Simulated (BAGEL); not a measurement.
**CH3BF3Ge+ (SMILES [CH3][Ge+]([F])[B](F)F): levels of theory compared**

We compute a comparison of 6 runs (HF/STO-3G, HF/3-21G, HF/def2-SVP, B3LYP/6-31G*, PBE0/def2-SVP, RI-MP2/6-31G**) of CH3BF3Ge+. 

The results are computed with BAGEL 1.2.2.

3 further runs of the same task are left out: 2 that didn't finish, 1 set aside as unsound or not needed.

### 1 The system as given

The species is CH3BF3Ge+ (9 atoms), meant as a singlet with charge +1. As SMILES, `[CH3][Ge+]([F])[B](F)F`. Geometry: a GFN2-xTB relaxation, a rough one for these elements and not checked as a minimum.

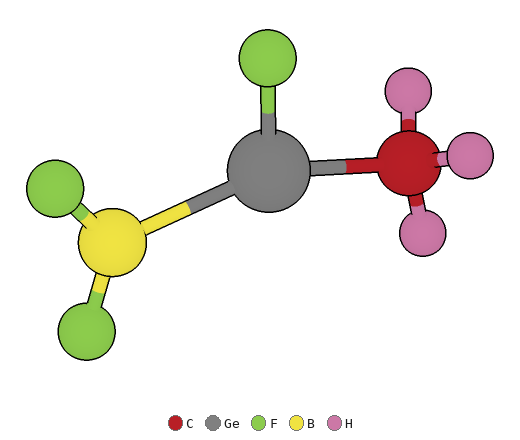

Viewed from a chosen angle; carbon red, germanium grey, fluorine green, boron yellow, hydrogen pink.

### 2 The energy at HF/STO-3G (run 1)

File job.json:

```json
{ "bagel": [

{
  "title": "molecule",
  "basis": "sto-3g",
  "df_basis": "cc-pv5z-jkfit",
  "angstrom": false,
  "geometry": [
    { "atom": "C", "xyz": [ -3.45360677, -0.43960699, -0.03730319 ] },
    { "atom": "Ge", "xyz": [  0.24186605,  0.38240498, -0.00111494 ] },
    { "atom": "F", "xyz": [  0.31220165,  3.64947689, -0.03805908 ] },
    { "atom": "B", "xyz": [  4.35228493, -0.53048392,  0.05514221 ] },
    { "atom": "F", "xyz": [  5.82799096,  1.36948452,  0.16453845 ] },
    { "atom": "F", "xyz": [  5.05802205, -2.83570413, -0.02403732 ] },
    { "atom": "H", "xyz": [ -3.78566945, -2.47353811, -0.14172946 ] },
    { "atom": "H", "xyz": [ -4.27820767,  0.53033274, -1.67267218 ] },
    { "atom": "H", "xyz": [ -4.27488175,  0.34761512,  1.69521661 ] }
  ]
},
{ "title": "hf", "charge": 1, "df": false },
{ "title": "print", "file": "orbitals.molden", "orbitals": true }

]}
```

On the command line:

```
$ BAGEL_NUM_THREADS=1 BAGEL job.json > job.out
```

The program printed:

```text
* using 1 threads per process

  ===============================================================
  ===============================================================

  *** Geometry ***

  { "atom" : "C", "xyz" : [     -3.453607,     -0.439607,     -0.037303 ] },
  { "atom" : "Ge", "xyz" : [      0.241866,      0.382405,     -0.001115 ] },
  { "atom" : "F", "xyz" : [      0.312202,      3.649477,     -0.038059 ] },
[... 5 lines of this table left out ...]
  { "atom" : "H", "xyz" : [     -4.274882,      0.347615,      1.695217 ] },

  Number of auxiliary basis functions:     1237

  Since a DF basis is specified, we compute 2- and 3-index integrals:
    o Being stored without compression. Storage requirement is 0.021 GB

  Number of basis functions:       46
  Number of electrons      :       73

    * METHOD: MOLECULE                             2.66

  *** RHF ***

  === Nuclear Repulsion ===
   431.1160585027

      * DIIS with orbital gradients will be used.

  === RHF iteration (sto-3g) ===
      0      -2408.89265063          0.02377095           0.21
      1      -2409.28709009          0.00664734           0.21
      2      -2409.32402732          0.00241941           0.21
[... 10 lines of this table left out ...]
     13      -2409.32903882          0.00000000           0.14
    * SCF iteration converged.

    * Permanent dipole moment:
           (    0.709680,     0.668557,    -0.002780) a.u.

    * METHOD: HF                                   2.79

    * METHOD: PRINT                                0.00

  ===============================================================
```

It took 5.7 s on 1 thread of Intel Xeon Platinum 8488C (Sapphire Rapids), shared host.

### 3 The energy at HF/3-21G (run 2)

File calc.json:

```json
{ "bagel": [

{
  "title": "molecule",
  "basis": "3-21g",
  "df_basis": "cc-pv5z-jkfit",
  "angstrom": "false",
  "geometry": [
    { "atom": "C", "xyz": [    -3.45360677,    -0.43960699,    -0.03730319 ] },
    { "atom": "Ge", "xyz": [     0.24186605,     0.38240498,    -0.00111494 ] },
    { "atom": "F", "xyz": [     0.31220165,     3.64947689,    -0.03805908 ] },
    { "atom": "B", "xyz": [     4.35228493,    -0.53048392,     0.05514221 ] },
    { "atom": "F", "xyz": [     5.82799096,     1.36948452,     0.16453845 ] },
    { "atom": "F", "xyz": [     5.05802205,    -2.83570413,    -0.02403732 ] },
    { "atom": "H", "xyz": [    -3.78566945,    -2.47353811,    -0.14172946 ] },
    { "atom": "H", "xyz": [    -4.27820767,     0.53033274,    -1.67267218 ] },
    { "atom": "H", "xyz": [    -4.27488175,     0.34761512,     1.69521661 ] }
  ]
},

{
  "title": "hf",
  "charge": 1,
  "df": "false"
},

{
  "title": "print",
  "file": "orbitals.molden",
  "orbitals": "true"
}

]}
```

On the command line:

```
$ BAGEL_NUM_THREADS=1 BAGEL calc.json > calc.out
```

The program printed:

```text
* using 1 threads per process

  ===============================================================
  ===============================================================

  *** Geometry ***

  { "atom" : "C", "xyz" : [     -3.453607,     -0.439607,     -0.037303 ] },
  { "atom" : "Ge", "xyz" : [      0.241866,      0.382405,     -0.001115 ] },
  { "atom" : "F", "xyz" : [      0.312202,      3.649477,     -0.038059 ] },
[... 5 lines of this table left out ...]
  { "atom" : "H", "xyz" : [     -4.274882,      0.347615,      1.695217 ] },

  Number of auxiliary basis functions:     1237

  Since a DF basis is specified, we compute 2- and 3-index integrals:
    o Being stored without compression. Storage requirement is 0.053 GB

  Number of basis functions:       73
  Number of electrons      :       73

    * METHOD: MOLECULE                             2.28

  *** RHF ***

  === Nuclear Repulsion ===
   431.1160585027

      * DIIS with orbital gradients will be used.

  === RHF iteration (3-21g) ===
      0      -2419.47325890          0.04242360           0.26
      1      -2424.20843119          0.04998587           0.25
      2      -2425.77144563          0.01079097           0.25
[... 12 lines of this table left out ...]
     15      -2425.88266395          0.00000001           0.17
    * SCF iteration converged.

    * Permanent dipole moment:
           (    1.447014,     1.221590,    -0.001584) a.u.

    * METHOD: HF                                   3.77

    * METHOD: PRINT                                0.01

  ===============================================================
```

It took 6.3 s on 1 thread of Intel Xeon Platinum 8488C (Sapphire Rapids), shared host.

Runs 3 to 4 aren't shown in full; the table further down has their settings and results.

### 4 Energy and gradient at PBE0/def2-SVP (density fitting with cc-pv5z-jkfit) (run 5)

File job.json:

```json
{ "bagel": [

{
  "title": "molecule",
  "basis": "svp",
  "df_basis": "cc-pv5z-jkfit",
  "angstrom": "true",
  "geometry": [
    { "atom": "C", "xyz": [   -1.827570,   -0.232630,   -0.019740 ] },
    { "atom": "Ge", "xyz": [    0.127990,    0.202360,   -0.000590 ] },
    { "atom": "F", "xyz": [    0.165210,    1.931220,   -0.020140 ] },
    { "atom": "B", "xyz": [    2.303130,   -0.280720,    0.029180 ] },
    { "atom": "F", "xyz": [    3.084040,    0.724700,    0.087070 ] },
    { "atom": "F", "xyz": [    2.676590,   -1.500590,   -0.012720 ] },
    { "atom": "H", "xyz": [   -2.003290,   -1.308940,   -0.075000 ] },
    { "atom": "H", "xyz": [   -2.263930,    0.280640,   -0.885140 ] },
    { "atom": "H", "xyz": [   -2.262170,    0.183950,    0.897070 ] }
  ]
},
{
  "title": "force",
  "method": [
    { "title": "ks", "xc_func": "pbe0", "charge": 1 }
  ]
}

]}
```

On the command line:

```
$ BAGEL_NUM_THREADS=1 BAGEL job.json > job.out
```

The program printed:

```text
* using 1 threads per process

  ===============================================================
  ===============================================================

  *** Geometry ***

  { "atom" : "C", "xyz" : [     -3.453607,     -0.439607,     -0.037303 ] },
  { "atom" : "Ge", "xyz" : [      0.241866,      0.382405,     -0.001115 ] },
  { "atom" : "F", "xyz" : [      0.312202,      3.649477,     -0.038059 ] },
[... 5 lines of this table left out ...]
  { "atom" : "H", "xyz" : [     -4.274882,      0.347615,      1.695217 ] },

[... 14 lines left out ...]
    * Removing 16729 points whose weight is below 1.00e-10
[... 13 lines left out ...]
    * SCF iteration converged.
[... 1 line left out ...]
    * Permanent dipole moment:
[... 42 lines left out ...]
    * METHOD: FORCE                               60.95

  ===============================================================
```

Run time: 64 s. Hardware: 1 thread of Intel Xeon Platinum 8488C (Sapphire Rapids), shared host; peak memory 1.9 GiB.

### 5 Energy and gradient at RI-MP2/6-31G(d,p) (density fitting with cc-pv5z-jkfit, spherical functions) (run 6)

File job.json:

```json
{ "bagel": [

{
  "title": "molecule",
  "basis": "6-31gss.json",
  "df_basis": "cc-pv5z-jkfit",
  "angstrom": "true",
  "geometry": [
    { "atom": "C", "xyz": [      -1.827570,      -0.232630,      -0.019740 ] },
    { "atom": "Ge", "xyz": [       0.127990,       0.202360,      -0.000590 ] },
    { "atom": "F", "xyz": [       0.165210,       1.931220,      -0.020140 ] },
    { "atom": "B", "xyz": [       2.303130,      -0.280720,       0.029180 ] },
    { "atom": "F", "xyz": [       3.084040,       0.724700,       0.087070 ] },
    { "atom": "F", "xyz": [       2.676590,      -1.500590,      -0.012720 ] },
    { "atom": "H", "xyz": [      -2.003290,      -1.308940,      -0.075000 ] },
    { "atom": "H", "xyz": [      -2.263930,       0.280640,      -0.885140 ] },
    { "atom": "H", "xyz": [      -2.262170,       0.183950,       0.897070 ] }
  ]
},

{
  "title": "force",
  "method": [
    {
      "title": "mp2",
      "charge": 1,
      "ncore": 14
    }
  ]
}

]}
```

The basis set 6-31G** is read from a file made from the Basis Set Exchange's data (not shown).

On the command line:

```
$ BAGEL_NUM_THREADS=1 BAGEL job.json > job.out
```

The program printed:

```text
* using 1 threads per process

  ===============================================================
  ===============================================================

  *** Geometry ***

  { "atom" : "C", "xyz" : [     -3.453607,     -0.439607,     -0.037303 ] },
  { "atom" : "Ge", "xyz" : [      0.241866,      0.382405,     -0.001115 ] },
  { "atom" : "F", "xyz" : [      0.312202,      3.649477,     -0.038059 ] },
[... 5 lines of this table left out ...]
  { "atom" : "H", "xyz" : [     -4.274882,      0.347615,      1.695217 ] },

[... 25 lines left out ...]
    * SCF iteration converged.
[... 1 line left out ...]
    * Permanent dipole moment:
[... 6 lines left out ...]
      MP2 correlation energy:   -0.9638955987
[... 1 line left out ...]
    * Permanent dipole moment: MP2 unrelaxed
[... 10 lines left out ...]
    * Permanent dipole moment: MP2 relaxed
[... 41 lines left out ...]
    * METHOD: FORCE                               29.69

  ===============================================================
```

It took 34 s on 1 thread of Intel Xeon Platinum 8488C (Sapphire Rapids), shared host; peak memory 0.88 GiB.

### 6 The series

| run | level | integral approximation | task | energy (Eh) | HOMO energy (eV) | LUMO energy (eV) | HOMO–LUMO gap (eV) | wall time |
| --- | --- | --- | --- | --- | --- | --- | --- | --- |
| 1 | HF/STO-3G | none | energy | -2409.329039 | -15.24 | -2.82 | 12.43 | 5.7 s |
| 2 | HF/3-21G | none | energy | -2425.882664 | -17.77 | -5.91 | 11.86 | 6.3 s |
| 3 | HF/def2-SVP (density fitting with cc-pv5z-jkfit) | cc-pv5z-jkfit | energy | -2437.288849 | -17.93 | -5.94 | 11.99 | 17 s |
| 4 | B3LYP/6-31G* (density fitting with cc-pv5z-jkfit, spherical functions) | cc-pv5z-jkfit | energy | -2440.887900 | -14.35 | -9.17 | 5.19 | 41 s |
| 5 | PBE0/def2-SVP (density fitting with cc-pv5z-jkfit) | cc-pv5z-jkfit | gradient | -2439.961427 | – | – | – | 64 s |
| 6 | RI-MP2/6-31G** (density fitting with cc-pv5z-jkfit, spherical functions) | cc-pv5z-jkfit | gradient | -2438.520794 | – | – | – | 34 s |

### 7 Outcome

```
                                           quantity           value
                                run 6: total energy  -2438.52079 Eh
run 6: correlation energy (14 core orbitals frozen)      -963.9 mEh
                    run 6: largest force on an atom      1.521 eV/Å
```

What this shows: Over runs 1, 2, 3, 4 the HOMO–LUMO gap runs from 5.19 eV (B3LYP/6-31G*) to 12.43 eV (HF/STO-3G). The two ends differ in method and basis. Totals of different functionals can't be ranked against each other. In run 1 the basis is minimal, so the values are rough. All runs together took 2.8 min, the longest 64 s.
